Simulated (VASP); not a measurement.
# Gap, carriers and strain in PbC, part 2 of 3

Aim: the gap of PbC, the masses at its band edges and their response to strain. The cell is generated by rule, not measured, and may not be a known phase.

VASP 6.6.1, plane waves and PAW; the level of theory is named at each step.

So far. Step 3 (Bands on a dense mesh): Of the bands kept, 1 crosses the Fermi level on this path.

The structure was built from a prototype and need not be the compound's stable phase.

## Step 4: Bands with spin-orbit coupling

This step: LDA, spin-orbit coupling; plane waves and PAW (Pb_d, C); invented cell (VASP 6.6.1).

Spin-orbit coupling can split and shift the band edges, more so for heavy elements, so the bands are solved again with spinors.

File INCAR:

```
SYSTEM = PbC
PREC = Accurate
ENCUT = 520
EDIFF = 1E-06
NELM = 100
ISMEAR = 0
SIGMA = 0.02
LREAL = .FALSE.
ALGO = Normal
GGA = CA
LNONCOLLINEAR = .TRUE.
MAGMOM = 0 0 0 0 0 0
NBANDS = 30
GGA_COMPAT = .FALSE.
LASPH = .TRUE.
LSORBIT = .TRUE.
LORBIT = 11
LWAVE = .FALSE.
LCHARG = .FALSE.
KPAR = 4
ISIF = 2
```

File POSCAR:

```
PbC
1.0
    0.0000000000      2.5980800000      2.5980800000
    2.5980800000      0.0000000000      2.5980800000
    2.5980800000      2.5980800000      0.0000000000
Pb C
1 1
Direct
    0.0000000000      0.0000000000      0.0000000000
    0.2500000000      0.2500000000      0.2500000000
```

File KPOINTS:

```
Automatic mesh
0
Gamma
10 10 10
0 0 0
```

File KPOINTS_OPT:

```
Line mode
16
Line-mode
Reciprocal
  0.00000000   0.00000000   0.00000000 GAMMA
  0.50000000   0.00000000   0.50000000 X

  0.50000000   0.00000000   0.50000000 X
  0.50000000   0.25000000   0.75000000 W

  0.50000000   0.25000000   0.75000000 W
  0.37500000   0.37500000   0.75000000 K

  0.37500000   0.37500000   0.75000000 K
  0.00000000   0.00000000   0.00000000 GAMMA

  0.00000000   0.00000000   0.00000000 GAMMA
  0.50000000   0.50000000   0.50000000 L

  0.50000000   0.50000000   0.50000000 L
  0.62500000   0.25000000   0.62500000 U

  0.62500000   0.25000000   0.62500000 U
  0.50000000   0.25000000   0.75000000 W

  0.50000000   0.25000000   0.75000000 W
  0.50000000   0.50000000   0.50000000 L

  0.50000000   0.50000000   0.50000000 L
  0.37500000   0.37500000   0.75000000 K

  0.62500000   0.25000000   0.62500000 U
  0.50000000   0.00000000   0.50000000 X
```

The projector-augmented-wave data sets are Pb_d and C (LDA family, release 64).

Started as:

```console
$ mpirun -np 4 vasp_ncl
```

Log:

```text
[... set-up lines as in an earlier step ...]
 entering main loop
       N       E                     dE             d eps       ncg     rms          rms(c)
DAV:   1     0.198277089191E+03    0.19828E+03   -0.84950E+03  4380   0.143E+03
DAV:   2     0.799883749050E+01   -0.19028E+03   -0.18067E+03  4494   0.404E+02
DAV:   3    -0.123613601230E+02   -0.20360E+02   -0.19804E+02  5394   0.148E+02
DAV:   4    -0.133557943795E+02   -0.99443E+00   -0.98947E+00  5408   0.321E+01
DAV:   5    -0.133978460774E+02   -0.42052E-01   -0.42046E-01  5958   0.693E+00    0.573E+00
DAV:   6    -0.119068237990E+02    0.14910E+01   -0.25041E+00  6446   0.258E+01    0.145E+00
DAV:   7    -0.119326450350E+02   -0.25821E-01   -0.55589E-01  4998   0.524E+00    0.117E+00
DAV:   8    -0.119230104956E+02    0.96345E-02   -0.90174E-02  6852   0.404E+00    0.648E-01
DAV:   9    -0.119128379078E+02    0.10173E-01   -0.17473E-02  6458   0.214E+00    0.200E-01
DAV:  10    -0.119128499486E+02   -0.12041E-04   -0.41796E-03  6188   0.498E-01    0.614E-02
DAV:  11    -0.119128604932E+02   -0.10545E-04   -0.15209E-04  6818   0.162E-01    0.126E-02
DAV:  12    -0.119128615727E+02   -0.10796E-05   -0.10388E-05  5892   0.279E-02    0.775E-03
DAV:  13    -0.119128602960E+02    0.12767E-05   -0.21639E-06  5260   0.240E-02    0.247E-03
DAV:  14    -0.119128602893E+02    0.67821E-08   -0.50022E-07  3332   0.572E-03
   1 F= -.11912860E+02 E0= -.11912849E+02  d E =-.225676E-04  mag=    -0.0000     0.0000     0.0000
 Start KPOINTS_OPT (optional k-point list driver)
k-point batch [1-73\160]
       N       E                     dE             ncg
DAV:   1     0.917691381345E+04   -0.23578E+05     4410
DAV:   2    -0.437902736789E+04   -0.13556E+05     4458
DAV:   3    -0.579310109735E+04   -0.14141E+04     5610
DAV:   4    -0.585601940659E+04   -0.62918E+02     5378
DAV:   5    -0.585865770059E+04   -0.26383E+01     6370
DAV:   6    -0.585871923769E+04   -0.61537E-01     5698
DAV:   7    -0.585872092151E+04   -0.16838E-02     6404
DAV:   8    -0.585872093397E+04   -0.12460E-04     5024
DAV:   9    -0.585872093442E+04   -0.44928E-06     3376
[...]
k-point batch [147-160\160]
       N       E                     dE             ncg
DAV:   1     0.403758206784E+05   -0.81537E+04      840
DAV:   2     0.378025802604E+05   -0.25732E+04      854
DAV:   3     0.375549817210E+05   -0.24760E+03     1096
DAV:   4     0.375451078473E+05   -0.98739E+01     1008
DAV:   5     0.375446538257E+05   -0.45402E+00     1314
DAV:   6     0.375446498382E+05   -0.39875E-02     1020
DAV:   7     0.375446497178E+05   -0.12041E-03     1322
DAV:   8     0.375446497167E+05   -0.11600E-05      902
DAV:   9     0.375446497166E+05   -0.81440E-07      690
```

Elapsed: 69 s, on 4 MPI ranks of AMD EPYC 9R45, shared host; peak memory 1.3 GiB.

OUTCAR, selected parts (step 4):

```text
The static configuration has the point symmetry T_d .

 Found     73 irreducible k-points:

   k-points           NKPTS =     73   k-points in BZ     NKDIM =     73   number of bands    NBANDS=     30

   NELECT =      18.0000    total number of electrons

 E-fermi :   7.3811

 k-point     1 :       0.0000    0.0000    0.0000
  band No.  band energies     occupation
    ...
     14       6.4646      1.00000
     15       7.1927      1.00000
     16       7.1927      1.00000
     17       7.3811      0.50001
     18       7.3811      0.50001
     19       7.3811      0.49999
     20       7.3811      0.49999
     21      11.3732      0.00000
     22      11.3732      0.00000
     23      13.6915      0.00000
    ...

 k-point     2 :       0.1000    0.0000    0.0000
  band No.  band energies     occupation
    ...
     14       5.4650      1.00000
     15       7.0514      1.00000
     16       7.0514      1.00000
     17       7.2205      1.00000
     18       7.2665      1.00000
     19       7.8577      0.00000
     20       7.8577      0.00000
     21      11.5003      0.00000
     22      11.5003      0.00000
     23      13.2508      0.00000
    ...

  Total        0.3457082      0.3457082      0.3457082      0.0000000      0.0000000      0.0000000
  in kB       15.7918383     15.7918383     15.7918383      0.0000000      0.0000000      0.0000000
  external PRESSURE =      15.7918383 kB  Pullay stress =       0.0000000 kB

 POSITION                                       TOTAL-FORCE (eV/Angst)
 -----------------------------------------------------------------------------------
      0.00000      0.00000      0.00000         0.000000      0.000000      0.000000
      1.29904      1.29904      1.29904        -0.000000     -0.000000     -0.000000
 -----------------------------------------------------------------------------------
    total drift:                                0.000000      0.000000      0.000000

  FREE ENERGIE OF THE ION-ELECTRON SYSTEM (eV)
  ---------------------------------------------------
  free  energy   TOTEN  =       -11.9128602893 eV

  energy  without entropy=      -11.9128377217  energy(sigma->0) =      -11.91284901

 Spin-Orbit-Coupling matrix elements
 Ion:    1  E_soc:     -0.9921083
 Ion:    2  E_soc:     -0.0001974

 total charge
# of ion       s       p       d       tot
------------------------------------------
    1        1.190   1.109   9.901  12.200
    2        0.868   1.405   0.000   2.273
--------------------------------------------------
tot          2.057   2.514   9.901  14.473

 magnetization (x)
# of ion       s       p       d       tot
------------------------------------------
    1        0.000   0.000   0.000   0.000
    2       -0.000   0.000   0.000  -0.000
--------------------------------------------------
tot         -0.000   0.000   0.000  -0.000

 magnetization (y)
# of ion       s       p       d       tot
------------------------------------------
    1        0.000   0.000   0.000   0.000
    2        0.000   0.000   0.000   0.000
--------------------------------------------------
tot          0.000   0.000   0.000   0.000

 magnetization (z)
# of ion       s       p       d       tot
------------------------------------------
    1        0.000  -0.000  -0.000  -0.000
    2        0.000  -0.000   0.000  -0.000
--------------------------------------------------
tot          0.000  -0.000  -0.000  -0.000

[... 6 parts as in an earlier step ...]

[... 6 further parts left out ...]
```

LASPH is switched on together with spin-orbit coupling, so the change from the scalar run holds both.

Numbers from this step:

- SCF cycles: 14
- bands: 30
- irreducible k-points: 73
- free energy (TOTEN): -11.91 eV
- Fermi energy: 7.381 eV
- pressure: 1.579 GPa

The spin moment in the PAW sphere vanishes on all atoms.

On-site spin-orbit energy by atom:

| atom | on-site spin-orbit energy (eV) |
| --- | --- |
| Pb1 | -0.992 |
| C2 | 0.000 |

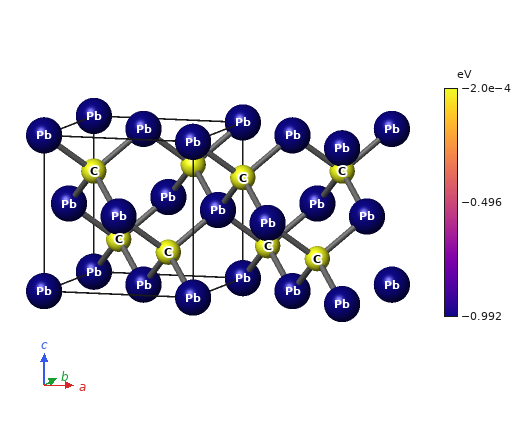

Atoms coloured by on-site spin-orbit energy. Bonds to atoms that aren't drawn are left out. 2×1×1 conventional cells are drawn. Some periodic images of atoms are drawn too.

Electronic bands along the path, in eV, zero at the Fermi level; # counts the bands kept:

| point | #3 | #4 | #5 | #6 | #7 | #8 | #9 | #10 |
| --- | --- | --- | --- | --- | --- | --- | --- | --- |
| Γ | -0.19 | -0.19 | 0.00 | 0.00 | 0.00 | 0.00 | 3.99 | 3.99 |
| X | -3.54 | -3.54 | -2.95 | -2.95 | 1.45 | 1.45 | 2.41 | 2.41 |
| W | -4.76 | -3.93 | -3.90 | -3.64 | 3.80 | 3.81 | 4.16 | 4.20 |
| K | -4.91 | -4.33 | -2.71 | -2.62 | 2.28 | 2.30 | 3.94 | 4.01 |
| Γ | -0.19 | -0.19 | 0.00 | 0.00 | 0.00 | 0.00 | 3.99 | 3.99 |
| L | -1.58 | -1.58 | -1.20 | -1.20 | 0.73 | 0.73 | 5.64 | 5.64 |
| U | -4.91 | -4.33 | -2.71 | -2.62 | 2.28 | 2.30 | 3.94 | 4.01 |
| W | -4.76 | -3.93 | -3.90 | -3.64 | 3.80 | 3.81 | 4.16 | 4.20 |
| L | -1.58 | -1.58 | -1.20 | -1.20 | 0.73 | 0.73 | 5.64 | 5.64 |
| K | -4.91 | -4.33 | -2.71 | -2.62 | 2.28 | 2.30 | 3.94 | 4.01 |
| jump to U | -4.91 | -4.33 | -2.71 | -2.62 | 2.28 | 2.30 | 3.94 | 4.01 |
| X | -3.54 | -3.54 | -2.95 | -2.95 | 1.45 | 1.45 | 2.41 | 2.41 |

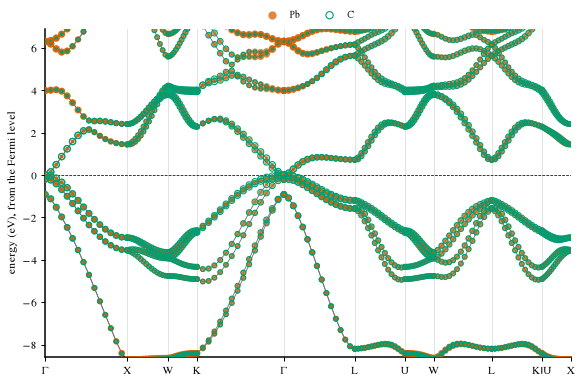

Electronic bands along the path; dots are coloured as in the legend, and their area grows with the weight.

## Step 5: Orbitals for bands with HSE06

This step: PBE; plane waves and PAW (Pb_d, C); invented cell (VASP 6.6.1).

The hybrid starts from PBE orbitals, which saves many expensive cycles.

File INCAR:

```
SYSTEM = PbC
PREC = Accurate
ENCUT = 520
EDIFF = 1E-05
NELM = 100
ISMEAR = 0
SIGMA = 0.02
LREAL = .FALSE.
ALGO = Normal
GGA = PE
NBANDS = 15
LORBIT = 11
LWAVE = .TRUE.
LCHARG = .FALSE.
KPAR = 4
```

POSCAR is that of step 4.

File KPOINTS:

```
Automatic mesh
0
Gamma
6 6 6
0 0 0
```

Started as:

```console
$ mpirun -np 4 vasp_std
```

Log:

```text
[banner, memory and clock lines left out]
running    4 mpi-ranks, on    1 nodes
 distrk:  each k-point on    1 cores,    4 groups
 distr:  one band on    1 cores,    1 groups

 POSCAR found type information on POSCAR PbC
 POSCAR found :  2 types and       2 ions
|                                                                             |
|               ----> ADVICE to this user running VASP <----                  |
|                                                                             |
|     You enforced a specific xc type in the INCAR file but a different       |
|     [... a line on the potential file left out ...]
|     I HOPE YOU KNOW WHAT YOU ARE DOING!                                     |
|                                                                             |

 LDA part: xc-table for (Slater+PW92), standard interpolation
 POSCAR, INCAR and KPOINTS ok, starting setup
 FFT: planning ... GRIDC
 FFT: planning ... GRID_SOFT
 FFT: planning ... GRID
 WAVECAR not read
 entering main loop
       N       E                     dE             d eps       ncg     rms          rms(c)
DAV:   1     0.142058521847E+03    0.14206E+03   -0.91774E+03   480   0.141E+03
DAV:   2    -0.224091528896E+01   -0.14430E+03   -0.13818E+03   536   0.356E+02
DAV:   3    -0.111113313052E+02   -0.88704E+01   -0.87933E+01   585   0.910E+01
DAV:   4    -0.113257275852E+02   -0.21440E+00   -0.21429E+00   564   0.155E+01
DAV:   5    -0.113342010727E+02   -0.84735E-02   -0.84732E-02   650   0.299E+00    0.613E+00
DAV:   6    -0.971340490659E+01    0.16208E+01   -0.42352E+00   719   0.238E+01    0.162E+00
DAV:   7    -0.972755205884E+01   -0.14147E-01   -0.35684E-01   522   0.452E+00    0.123E+00
DAV:   8    -0.972435134985E+01    0.32007E-02   -0.41004E-02   721   0.299E+00    0.313E-01
DAV:   9    -0.972180761215E+01    0.25437E-02   -0.81739E-03   748   0.145E+00    0.957E-02
DAV:  10    -0.972203554071E+01   -0.22793E-03   -0.67828E-04   557   0.302E-01    0.260E-02
DAV:  11    -0.972208770299E+01   -0.52162E-04   -0.74661E-05   565   0.104E-01    0.167E-02
DAV:  12    -0.972208235892E+01    0.53441E-05   -0.10499E-05   478   0.399E-02
   1 F= -.97220824E+01 E0= -.97220109E+01  d E =-.142835E-03
 writing wavefunctions
```

Elapsed: 2.6 s, on 4 MPI ranks; peak memory 0.54 GiB.

Parts of OUTCAR (step 5):

```text
   k-points           NKPTS =     16   k-points in BZ     NKDIM =     16   number of bands    NBANDS=     15

   NELECT =      18.0000    total number of electrons

 E-fermi :   7.7011

 k-point     1 :       0.0000    0.0000    0.0000
  band No.  band energies     occupation
    ...
      6      -6.6840      2.00000
      7       6.6987      2.00000
      8       7.6950      1.33334
      9       7.6950      1.33334
     10       7.6950      1.33332
     11      13.3772      0.00000
     12      13.3772      0.00000
     13      13.3772      0.00000
     14      17.2624      0.00000
     15      20.3833      0.00000

  Total        1.9087030      1.9087030      1.9087030      0.0000000     -0.0000000     -0.0000000
  in kB       87.1889365     87.1889365     87.1889365      0.0000000     -0.0000000     -0.0000000
  external PRESSURE =      87.1889365 kB  Pullay stress =       0.0000000 kB

 POSITION                                       TOTAL-FORCE (eV/Angst)
 -----------------------------------------------------------------------------------
      0.00000      0.00000      0.00000        -0.000000     -0.000000      0.000000
      1.29904      1.29904      1.29904         0.000000      0.000000     -0.000000
 -----------------------------------------------------------------------------------
    total drift:                                0.000000      0.000000      0.000000

  FREE ENERGIE OF THE ION-ELECTRON SYSTEM (eV)
  ---------------------------------------------------
  free  energy   TOTEN  =        -9.7220823589 eV

  energy  without entropy=       -9.7219395234  energy(sigma->0) =       -9.72201094

[... 6 parts as in an earlier step ...]

[... 10 further parts left out ...]
```

The k-mesh is coarse for a metal. The PAW data sets were made with LDA, a small mismatch for this functional.

This step gave:

```
SCF cycles              : 12
bands                   : 15
irreducible k-points    : 16
free energy (TOTEN)     : -9.722 eV
energy at zero smearing : -9.722 eV
Fermi energy            : 7.701 eV
pressure                : 8.719 GPa
```

[end of part 2 of 3]

[Lines on the potential files, build, host, timing and source positions are cut from VASP's logs without a mark.]

[Logs are printed without paths, hosts, clocks, repeated set-up lines and the standing remarks that a program may print on its own settings, such as how far it seeks lower states.]

[Hosts, paths, dates, database ids (printed as entryN), source tags and the programs' standing remarks are cut or masked in the printed files.]

[In band tables of VASP the shares of atoms and orbitals are scaled to a sum of 1 inside the atoms' spheres.]
